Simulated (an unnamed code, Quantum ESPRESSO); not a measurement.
# Band offsets of the BAs/BeS(110) superlattice, 5 + 5 layers, a = 4.748 Å, part 3 of 7

Aim: valence and conduction offsets of the BAs/BeS(110) superlattice, 5 + 5 layers, a = 4.748 Å from the line-up of mean potentials.

Quantum ESPRESSO 7.5; plane-wave DFT, LDA, GBRV ultrasoft pseudopotentials; cross-check by the unnamed code with PAW datasets.

So far. Step 3 (Ground state of bulk BAs): The run needed 9 iterations to bring the estimated error under 1e-07 Ry. Step 6 (Planar and running averages of bulk BAs): In a crystal the running mean should be flat; that of average.x keeps a ripple of 0.42 eV. The line-up therefore uses an exact Fourier window on the same potential.

**7. Ground state of bulk BeS**

System of this step: BeS, zinc blende at a = 4.748 Å. Symmetry: F-43m, No. 216, cubic system. Conventional cell: a = 4.748 Å, b = 4.748 Å, c = 4.748 Å, α = 90.00°, β = 90.00°, γ = 90.00°. Nearest to Be lie 4 S at 2.06 Å. Nearest to S lie 4 Be at 2.06 Å. Farther neighbours and most contacts between anions are not listed.

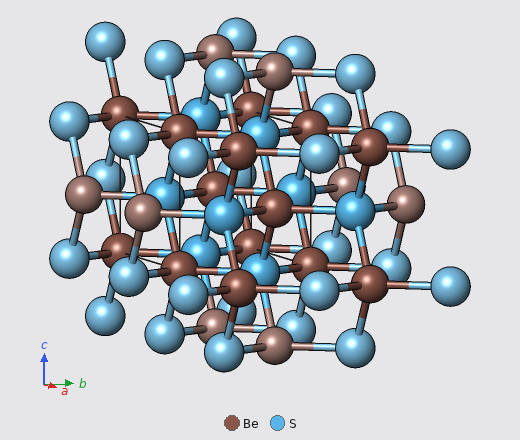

The cell of this step (beryllium brown, sulfur blue). 2×1×1 cells are drawn. Some periodic images of atoms are drawn too.

Input file b.in:

```
&control
  prefix = 'b'
  outdir = './out'
  pseudo_dir = './pseudo'
  calculation = 'scf'
  tprnfor = .true.
/
&system
  ibrav = 0
  nat = 4
  ntyp = 2
  ecutwfc = 40
  ecutrho = 200
  occupations = 'smearing'
  smearing = 'fd'
  degauss = 0.002
/
&electrons
  conv_thr = 1e-07
  mixing_beta = 0.5
  electron_maxstep = 120
/
ATOMIC_SPECIES
  Be  9.0122  be_lda_v1.4.uspp.F.UPF
  S   32.0600  s_lda_v1.4.uspp.F.UPF
CELL_PARAMETERS angstrom
  4.74800000000000 0.00000000000000 0.00000000000000
  0.00000000000000 3.35734299707373 0.00000000000000
  0.00000000000000 0.00000000000000 3.35734299707373
ATOMIC_POSITIONS crystal
  Be  0.000000000000 0.000000000000 0.000000000000
  S   0.250000000000 0.500000000000 0.000000000000
  Be  0.500000000000 0.500000000000 0.500000000000
  S   0.750000000000 0.000000000000 0.500000000000
K_POINTS automatic
  6 8 8 0 0 0
```

Run with:

```console
$ OMP_NUM_THREADS=1 mpirun -n 4 pw.x -nk 4 -in b.in > b.out
```

The program printed:

```text
[banner, memory and clock lines left out]
Program PWSCF v.7.5 starts

          URL

     Found identity + ( -0.5000 -0.5000 -0.5000) symmetry
     This is a supercell, fractional translations are disabled
     Message from routine setup:
     using ibrav=0 with symmetry is DISCOURAGED, use correct ibrav instead

     G-vector sticks info

     bravais-lattice index     =            0
     lattice parameter (alat)  =       8.9724  a.u.
     unit-cell volume          =     361.1592 (a.u.)^3
     number of atoms/cell      =            4
     number of atomic types    =            2
     number of electrons       =        20.00
     number of Kohn-Sham states=           14
     kinetic-energy cutoff     =      40.0000  Ry
     charge density cutoff     =     200.0000  Ry
     scf convergence threshold =      1.0E-07
     mixing beta               =       0.5000
     number of iterations used =            8  plain     mixing
     Exchange-correlation=  SLA  PZ   NOGX NOGC
                           (   1   1   0   0   0   0   0)

     celldm(1)=   8.972420  celldm(2)=   0.000000  celldm(3)=   0.000000
     celldm(4)=   0.000000  celldm(5)=   0.000000  celldm(6)=   0.000000

     crystal axes: (cart. coord. in units of alat)
               a(1) = (   1.000000   0.000000   0.000000 )
               a(2) = (   0.000000   0.707107   0.000000 )
               a(3) = (   0.000000   0.000000   0.707107 )

     reciprocal axes: (cart. coord. in units 2 pi/alat)
               b(1) = (  1.000000  0.000000  0.000000 )
               b(2) = (  0.000000  1.414214  0.000000 )
               b(3) = (  0.000000  0.000000  1.414214 )

     PseudoPot. # 1 for Be read from file:
     ./pseudo/be_lda_v1.4.uspp.F.UPF
     Pseudo is Ultrasoft, Zval =  4.0
     Generated by new atomic code, or converted to UPF format
     Using radial grid of  769 points,  6 beta functions with:
                l(1) =   0
                l(2) =   0
                l(3) =   0
                l(4) =   1
                l(5) =   1
                l(6) =   2
     Q(r) pseudized with 10 coefficients,  rinner =    1.000   1.000   1.000
                                                       1.000   1.000

     PseudoPot. # 2 for S  read from file:
     ./pseudo/s_lda_v1.4.uspp.F.UPF
     Pseudo is Ultrasoft + core correction, Zval =  6.0
     Generated by new atomic code, or converted to UPF format
     Using radial grid of  907 points,  6 beta functions with:
                l(1) =   0
                l(2) =   0
                l(3) =   1
                l(4) =   1
                l(5) =   2
                l(6) =   2
     Q(r) pseudized with  8 coefficients,  rinner =    1.300   1.300   1.300
                                                       1.300   1.300

     atomic species   valence    mass     pseudopotential
     Be                4.00     9.01220     Be( 1.00)
     S                 6.00    32.06000     S ( 1.00)

      8 Sym. Ops. (no inversion) found

   Cartesian axes

     site n.     atom                  positions (alat units)
         1        Be     tau(   1) = (   0.0000000   0.0000000   0.0000000  )
         2        S      tau(   2) = (   0.2500000   0.3535534   0.0000000  )
         3        Be     tau(   3) = (   0.5000000   0.3535534   0.3535534  )
         4        S      tau(   4) = (   0.7500000   0.0000000   0.3535534  )

     number of k points=    60  Fermi-Dirac smearing, width (Ry)=  0.0020
                       cart. coord. in units 2pi/alat
        k(    1) = (   0.0000000   0.0000000   0.0000000), wk =   0.0052083
        k(    2) = (   0.0000000   0.0000000   0.1767767), wk =   0.0208333
        k(    3) = (   0.0000000   0.0000000   0.3535534), wk =   0.0208333
        k(    4) = (   0.0000000   0.0000000   0.5303301), wk =   0.0208333
        k(    5) = (   0.0000000   0.0000000  -0.7071068), wk =   0.0104167
        k(    6) = (   0.0000000   0.1767767   0.1767767), wk =   0.0208333
        k(    7) = (   0.0000000   0.1767767   0.3535534), wk =   0.0416667
        k(    8) = (   0.0000000   0.1767767   0.5303301), wk =   0.0416667
        k(    9) = (   0.0000000   0.1767767  -0.7071068), wk =   0.0208333
        k(   10) = (   0.0000000   0.3535534   0.3535534), wk =   0.0208333
        k(   11) = (   0.0000000   0.3535534   0.5303301), wk =   0.0416667
        k(   12) = (   0.0000000   0.3535534  -0.7071068), wk =   0.0208333
        k(   13) = (   0.0000000   0.5303301   0.5303301), wk =   0.0208333
        k(   14) = (   0.0000000   0.5303301  -0.7071068), wk =   0.0208333
        k(   15) = (   0.0000000  -0.7071068  -0.7071068), wk =   0.0052083
        k(   16) = (   0.1666667   0.0000000   0.0000000), wk =   0.0104167
        k(   17) = (   0.1666667   0.0000000   0.1767767), wk =   0.0416667
        k(   18) = (   0.1666667   0.0000000   0.3535534), wk =   0.0416667
        k(   19) = (   0.1666667   0.0000000   0.5303301), wk =   0.0416667
        k(   20) = (   0.1666667   0.0000000  -0.7071068), wk =   0.0208333
        k(   21) = (   0.1666667   0.1767767   0.1767767), wk =   0.0416667
        k(   22) = (   0.1666667   0.1767767   0.3535534), wk =   0.0833333
        k(   23) = (   0.1666667   0.1767767   0.5303301), wk =   0.0833333
        k(   24) = (   0.1666667   0.1767767  -0.7071068), wk =   0.0416667
        k(   25) = (   0.1666667   0.3535534   0.3535534), wk =   0.0416667
        k(   26) = (   0.1666667   0.3535534   0.5303301), wk =   0.0833333
        k(   27) = (   0.1666667   0.3535534  -0.7071068), wk =   0.0416667
        k(   28) = (   0.1666667   0.5303301   0.5303301), wk =   0.0416667
        k(   29) = (   0.1666667   0.5303301  -0.7071068), wk =   0.0416667
        k(   30) = (   0.1666667  -0.7071068  -0.7071068), wk =   0.0104167
        k(   31) = (   0.3333333   0.0000000   0.0000000), wk =   0.0104167
        k(   32) = (   0.3333333   0.0000000   0.1767767), wk =   0.0416667
        k(   33) = (   0.3333333   0.0000000   0.3535534), wk =   0.0416667
        k(   34) = (   0.3333333   0.0000000   0.5303301), wk =   0.0416667
        k(   35) = (   0.3333333   0.0000000  -0.7071068), wk =   0.0208333
        k(   36) = (   0.3333333   0.1767767   0.1767767), wk =   0.0416667
        k(   37) = (   0.3333333   0.1767767   0.3535534), wk =   0.0833333
        k(   38) = (   0.3333333   0.1767767   0.5303301), wk =   0.0833333
        k(   39) = (   0.3333333   0.1767767  -0.7071068), wk =   0.0416667
        k(   40) = (   0.3333333   0.3535534   0.3535534), wk =   0.0416667
        k(   41) = (   0.3333333   0.3535534   0.5303301), wk =   0.0833333
[...]
-90.9667 -90.9665  -6.4594  -5.6733   0.9917   1.7780   2.1225   3.4316
     3.6849   3.9905  10.4894  11.1196  12.5988  13.8780

          k = 0.1667 0.3536-0.7071 (  1540 PWs)   bands (ev):

   -90.9667 -90.9666  -5.9705  -5.9705   1.0595   1.0595   2.8960   2.8960
     3.7536   3.7536  10.4865  10.4865  13.0600  13.0601

          k = 0.1667 0.5303 0.5303 (  1530 PWs)   bands (ev):

   -90.9666 -90.9665  -6.0532  -5.5789   1.1004   1.4338   1.8972   3.2225
     3.4348   3.4601   9.9395  10.0748  11.6848  12.7551

          k = 0.1667 0.5303-0.7071 (  1530 PWs)   bands (ev):

   -90.9666 -90.9665  -5.7034  -5.7034   1.0211   1.0212   2.5725   2.5725
     3.4182   3.4182   9.7052   9.7052  11.8275  11.8275

          k = 0.1667-0.7071-0.7071 (  1528 PWs)   bands (ev):

   -90.9666 -90.9665  -5.5799  -5.5799   0.8442   0.8442   2.9439   2.9439
     2.9561   2.9561   9.4896   9.4896  11.3289  11.3289

          k = 0.3333 0.0000 0.0000 (  1554 PWs)   bands (ev):

   -90.9668 -90.9666  -7.5586  -6.4100   2.0237   3.7063   3.7063   4.4986
     5.0517   5.0517   9.6580  10.8777  11.5288  13.2922

          k = 0.3333 0.0000 0.1768 (  1553 PWs)   bands (ev):

   -90.9668 -90.9666  -7.4406  -6.3377   1.7286   3.4962   3.5213   3.8152
     5.0931   5.3738  10.1745  11.3540  12.1515  12.7262

          k = 0.3333 0.0000 0.3536 (  1537 PWs)   bands (ev):

   -90.9666 -90.9665  -7.1099  -6.1715   0.8713   2.0682   3.5316   4.1183
     5.1704   5.3747  10.8820  11.7351  12.4638  12.8240

          k = 0.3333 0.0000 0.5303 (  1542 PWs)   bands (ev):

   -90.9667 -90.9666  -6.6503  -6.0719   0.1347   0.8083   3.9352   4.5381
     5.0375   5.1568  11.5171  11.7005  12.5556  12.6375

          k = 0.3333 0.0000-0.7071 (  1546 PWs)   bands (ev):

   -90.9667 -90.9666  -6.2349  -6.2349   0.0849   0.0849   4.4964   4.4964
     4.9353   4.9353  11.9063  11.9063  12.5874  12.5896

          k = 0.3333 0.1768 0.1768 (  1546 PWs)   bands (ev):

   -90.9667 -90.9666  -7.3241  -6.2658   1.6083   3.1566   3.2344   3.8726
     4.4463   5.6546  10.8926  11.9229  12.5703  13.0941

          k = 0.3333 0.1768 0.3536 (  1552 PWs)   bands (ev):

   -90.9668 -90.9666  -6.9988  -6.0999   0.9701   2.1023   3.0240   4.0960
     4.3250   5.4524  11.7941  12.1689  12.6259  13.0711

          k = 0.3333 0.1768 0.5303 (  1545 PWs)   bands (ev):

   -90.9667 -90.9666  -6.5491  -5.9965   0.2773   0.9130   3.4543   4.3721
     4.4619   4.8853  11.7709  11.9064  12.6587  12.7014

          k = 0.3333 0.1768-0.7071 (  1542 PWs)   bands (ev):

   -90.9667 -90.9666  -6.1478  -6.1478   0.2196   0.2196   4.1190   4.1190
     4.5458   4.5458  11.5667  11.5667  13.0353  13.0356

          k = 0.3333 0.3536 0.3536 (  1544 PWs)   bands (ev):

   -90.9667 -90.9666  -6.6907  -5.9315   1.0910   1.9354   2.1795   3.3975
     4.1583   4.9868  11.6833  12.2276  12.7259  13.7566

          k = 0.3333 0.3536 0.5303 (  1546 PWs)   bands (ev):

   -90.9667 -90.9666  -6.2742  -5.8109   0.6956   1.1649   2.3395   3.3068
     4.1616   4.2751  10.9576  11.5793  13.1574  14.3309

          k = 0.3333 0.3536-0.7071 (  1544 PWs)   bands (ev):

   -90.9667 -90.9666  -5.9205  -5.9205   0.6008   0.6008   3.0012   3.0012
     4.0290   4.0290  10.9464  10.9464  14.0664  14.0665

          k = 0.3333 0.5303 0.5303 (  1530 PWs)   bands (ev):

   -90.9666 -90.9665  -5.9218  -5.6418   1.2438   1.3092   1.4648   2.6247
     3.4624   3.7716  10.5713  11.4477  12.8156  14.4759

          k = 0.3333 0.5303-0.7071 (  1532 PWs)   bands (ev):

   -90.9666 -90.9665  -5.6625  -5.6625   1.0785   1.0785   2.1727   2.1727
     3.2788   3.2788  10.8752  10.8752  13.2630  13.2630

          k = 0.3333-0.7071-0.7071 (  1536 PWs)   bands (ev):

   -90.9667 -90.9666  -5.5440  -5.5440   1.1779   1.1780   2.3632   2.3633
     2.5487   2.5487  11.0522  11.0522  12.6331  12.6331

          k =-0.5000 0.0000 0.0000 (  1538 PWs)   bands (ev):

   -90.9665 -90.9665  -7.0368  -7.0368   3.2270   3.2270   4.3061   4.3061
     4.3062   4.3062  10.3161  10.3161  12.5954  12.5954

          k =-0.5000 0.0000 0.1768 (  1554 PWs)   bands (ev):

   -90.9667 -90.9666  -6.9361  -6.9361   2.5518   2.5518   4.3899   4.3899
     4.4451   4.4451  10.8163  10.8163  13.1607  13.1608

          k =-0.5000 0.0000 0.3536 (  1566 PWs)   bands (ev):

   -90.9669 -90.9668  -6.6684  -6.6684   1.3000   1.3000   4.6069   4.6069
     4.6647   4.6647  11.5047  11.5047  13.0828  13.0828

          k =-0.5000 0.0000 0.5303 (  1556 PWs)   bands (ev):

   -90.9668 -90.9667  -6.3539  -6.3539   0.2478   0.2478   4.8500   4.8500
     4.8709   4.8709  11.7947  11.7947  12.4581  12.4582

          k =-0.5000 0.0000-0.7071 (  1556 PWs)   bands (ev):

   -90.9668 -90.9668  -6.2044  -6.2044  -0.1655  -0.1655   4.9603   4.9603
     4.9603   4.9603  11.6705  11.6705  12.4812  12.4812

          k =-0.5000 0.1768 0.1768 (  1552 PWs)   bands (ev):

   -90.9667 -90.9667  -6.8367  -6.8367   2.3181   2.3181   3.7332   3.7332
     4.8616   4.8616  11.4665  11.4665  13.2872  13.2874

          k =-0.5000 0.1768 0.3536 (  1556 PWs)   bands (ev):

   -90.9668 -90.9667  -6.5732  -6.5732   1.3669   1.3669   3.6592   3.6592
     4.9967   4.9967  12.2707  12.2707  12.5826  12.5826

          k =-0.5000 0.1768 0.5303 (  1556 PWs)   bands (ev):

   -90.9668 -90.9667  -6.2647  -6.2647   0.3789   0.3789   4.0125   4.0125
     4.9108   4.9108  11.9351  11.9352  12.9489  12.9537

          k =-0.5000 0.1768-0.7071 (  1536 PWs)   bands (ev):

   -90.9666 -90.9666  -6.1185  -6.1185  -0.0203  -0.0203   4.3165   4.3165
     4.7259   4.7259  11.9632  11.9632  12.3855  12.3857

          k =-0.5000 0.3536 0.3536 (  1568 PWs)   bands (ev):

   -90.9669 -90.9668  -6.3220  -6.3220   1.3363   1.3363   2.7262   2.7262
     4.8631   4.8631  11.8063  11.8063  13.9095  13.9096

          k =-0.5000 0.3536 0.5303 (  1542 PWs)   bands (ev):

   -90.9667 -90.9666  -6.0310  -6.0310   0.7445   0.7445   2.7886   2.7886
     4.4212   4.4212  11.7046  11.7046  13.3813  13.3814

          k =-0.5000 0.3536-0.7071 (  1528 PWs)   bands (ev):

   -90.9665 -90.9665  -5.8947  -5.8947   0.4062   0.4062   3.0947   3.0947
     4.0585   4.0585  11.9716  11.9716  12.6941  12.6941

          k =-0.5000 0.5303 0.5303 (  1538 PWs)   bands (ev):

   -90.9666 -90.9666  -5.7646  -5.7646   1.1326   1.1326   1.9790   1.9790
     3.6548   3.6548  11.8791  11.8791  13.6271  13.6271

          k =-0.5000 0.5303-0.7071 (  1532 PWs)   bands (ev):

   -90.9666 -90.9665  -5.6416  -5.6416   1.0749   1.0749   2.0967   2.0967
     3.1230   3.1230  12.2007  12.2007  13.3221  13.3221

          k =-0.5000-0.7071-0.7071 (  1544 PWs)   bands (ev):

   -90.9667 -90.9667  -5.5257  -5.5257   1.6098   1.6099   1.8193   1.8193
     2.3703   2.3703  12.4470  12.4471  14.5825  14.5827

     the Fermi energy is     8.2241 ev

!    total energy              =    -104.49846777 Ry
     estimated scf accuracy    <       0.00000004 Ry
     smearing contrib. (-TS)   =      -0.00000000 Ry
     internal energy E=F+TS    =    -104.49846777 Ry

     The total energy is F=E-TS. E is the sum of the following terms:
     one-electron contribution =     -31.56642377 Ry
     hartree contribution      =      15.49686077 Ry
     xc contribution           =     -26.70514113 Ry
     ewald contribution        =     -61.72376363 Ry

     convergence has been achieved in   6 iterations

     Forces acting on atoms (cartesian axes, Ry/au):

     atom    1 type  1   force =     0.00000000    0.00000000    0.00000000
     atom    2 type  2   force =     0.00000475    0.00000000    0.00000000
     atom    3 type  1   force =     0.00000000    0.00000000    0.00000000
     atom    4 type  2   force =    -0.00000475    0.00000000    0.00000000

     Total force =     0.000007     Total SCF correction =     0.000008
     SCF correction compared to forces is large: reduce conv_thr to get better values

     XML data file, charge density, pseudopotentials, collected wavefunctions

```

Numbers from this step:

- free energy: -1421.7741 eV
- Fermi energy: 8.224 eV

(Part 3 of 7 ends here.)

[Logs are printed without paths, hosts, clocks, repeated set-up lines and the standing remarks that a program may print on its own settings, such as how far it seeks lower states.]

[Hosts, paths, dates, database ids (printed as entryN), source tags and the programs' standing remarks are cut or masked in the printed files.]

[Maps of the electrostatic potential energy from the unnamed code leave out the sawtooth potential of an applied field or a dipole correction, so their vacuum need not be flat; planar profiles and work functions include it.]
